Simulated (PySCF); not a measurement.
NMR shielding calculation, with input and output: C₄H₁₁N

System: C₄H₁₁N, SMILES CCCNC.
Method: GIAO wB97X-D/pcSseg-1 NMR shielding, non-relativistic, IEF-PCM chloroform (PySCF 2.14.0).

The geometry comes from this level: PBE0-D3(BJ)/def2-SVP. Figures and captions count atoms from 1; the log counts them from 0 in places.

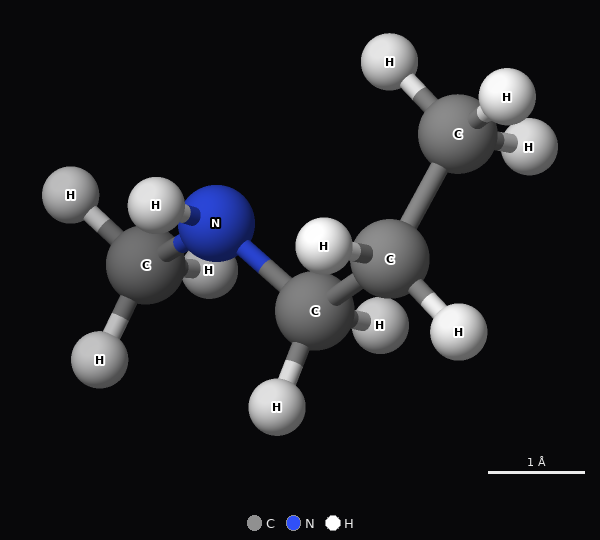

Figure 1. The structure (ball-and-stick view, seen at a tilt). Bond lengths as drawn: C–C 1.52 Å, C–H 1.10 to 1.12 Å, C–N 1.44 Å and H–N 1.02 Å.

## The input
```
{"job": {"xc": "wB97X-D", "basis": "pcSseg-1", "solvent": "chloroform", "kind": "nmr", "pop": false}, "charge": 0, "multiplicity": 1}
C     -1.946025    -0.584997     0.437732
C     -1.375533     0.628348    -0.278521
C      0.099135     0.487755    -0.628241
N      0.914429     0.313769     0.550149
C      2.314411     0.116194     0.280983
H     -1.895641    -1.479852    -0.203562
H     -1.366962    -0.802615     1.346781
H     -2.998963    -0.433591     0.719429
H     -1.507692     1.530236     0.347884
H     -1.938311     0.827789    -1.205830
H      0.416430     1.357424    -1.249881
H      0.236397    -0.402860    -1.269691
H      0.782840     1.104027     1.177595
H      2.790373     0.923345    -0.320215
H      2.459354    -0.824890    -0.275451
H      2.873974     0.024527     1.224354
```

The first line tells a small driver script what to run in PySCF; the rest is the geometry in Å.

Command:
```bash
OMP_NUM_THREADS=1 python <driver script> task.json out
```

## Log
```
coarse grid: 12232 points
cycle   1  E = -213.6441044489  dE =  4.188e-01  |g| = 2.878e-01  |ddm| = 3.198e+00
cycle   2  E = -213.6559695359  dE = -1.187e-02  |g| = 2.199e-01  |ddm| = 4.000e-01
cycle   3  E = -213.6658798444  dE = -9.910e-03  |g| = 3.650e-02  |ddm| = 1.648e-01
cycle   4  E = -213.6661488602  dE = -2.690e-04  |g| = 1.184e-02  |ddm| = 3.377e-02
cycle   5  E = -213.6661802296  dE = -3.137e-05  |g| = 3.156e-03  |ddm| = 1.177e-02
cycle   6  E = -213.6661830773  dE = -2.848e-06  |g| = 4.915e-04  |ddm| = 3.878e-03
final grid: 114920 points
cycle   7  E = -213.6987324707  dE = -1.905e-04  |g| = 4.746e-03  |ddm| = 3.760e-02
cycle   8  E = -213.6987358725  dE = -3.402e-06  |g| = 4.093e-03  |ddm| = 9.796e-03
cycle   9  E = -213.6987392460  dE = -3.373e-06  |g| = 5.019e-04  |ddm| = 2.747e-03
cycle  10  E = -213.6987393306  dE = -8.463e-08  |g| = 2.375e-04  |ddm| = 1.318e-03
cycle  11  E = -213.6987393453  dE = -1.470e-08  |g| = 4.743e-05  |ddm| = 2.794e-04
cycle  12  E = -213.6987393465  dE = -1.138e-09  |g| = 1.188e-05  |ddm| = 1.580e-04
cycle  13  E = -213.6987393465  dE = -7.071e-11  |g| = 4.049e-06  |ddm| = 3.853e-05
```

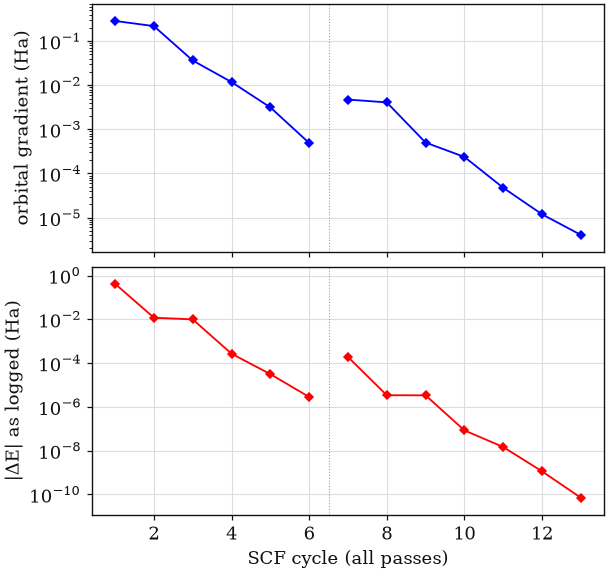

Figure 2. Convergence of the self-consistent field: orbital gradient and size of the energy change against the SCF cycle. The dotted line marks the change from a coarse to the final integration grid. The first 6 cycles use a coarse grid, the final grid takes over at cycle 7, and the field converges after 13 cycles in all.

```
converged SCF energy = -213.6987393465

GIAO shielding tensors (ppm)
atom      isotropic    diamagn.    paramagn.     s11        s22        s33       span
  0 C      171.181     246.913     -75.732    157.131    171.597    184.815     27.684
  1 C      158.601     246.638     -88.037    151.378    155.023    169.401     18.023
  2 C      130.574     246.841    -116.267    110.226    126.005    155.490     45.264
  3 N      227.104     321.422     -94.318    180.572    221.796    278.942     98.370
  4 C      146.396     242.546     -96.150    121.757    133.115    184.315     62.557
  5 H       30.708      29.869       0.839     26.812     28.399     36.913     10.102
  6 H       29.815      30.603      -0.788     24.520     30.295     34.630     10.110
  7 H       30.449      28.034       2.415     26.034     27.787     37.526     11.493
  8 H       30.167      31.010      -0.843     25.969     28.974     35.559      9.590
  9 H       29.986      29.975       0.011     25.193     28.415     36.350     11.156
 10 H       28.743      31.306      -2.563     24.484     27.814     33.930      9.446
 11 H       29.328      32.416      -3.089     25.699     28.748     33.536      7.837
 12 H       32.035      34.206      -2.171     22.899     32.556     40.650     17.751
 13 H       29.018      28.000       1.018     24.752     26.622     35.681     10.929
 14 H       29.116      29.112       0.004     24.831     27.220     35.296     10.465
 15 H       28.619      27.774       0.845     24.204     26.295     35.358     11.153
```

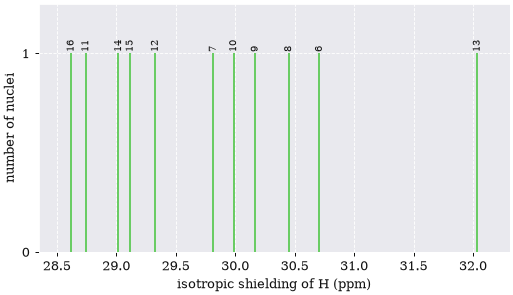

Figure 3. Isotropic shieldings of the hydrogen nuclei in this fixed geometry, labelled by atom number; shielding grows to the right, so chemical shift grows to the left. The least shielded is H16 (28.6 ppm), the most shielded H13 (32.0 ppm).

## Key numbers

```json
{"quantity": "outcome", "value": "converged"}
{"quantity": "total energy", "value": "−213.698739 hartree"}
{"quantity": "HOMO", "value": "−8.17 eV"}
{"quantity": "LUMO", "value": "3.48 eV"}
{"quantity": "dipole moment", "value": "1.20 D"}
{"quantity": "isotropic shielding, C", "value": "130.6 to 171.2 ppm"}
{"quantity": "isotropic shielding, N", "value": "227.1 ppm"}
{"quantity": "isotropic shielding, H", "value": "28.6 to 32.0 ppm"}
{"quantity": "hardware", "value": "1 CPU thread, shared host"}
{"quantity": "wall time", "value": "14 s"}
{"quantity": "peak memory", "value": "0.87 GiB"}
```

Hardware: one thread of AMD EPYC 7B13. The machine was shared with other jobs.
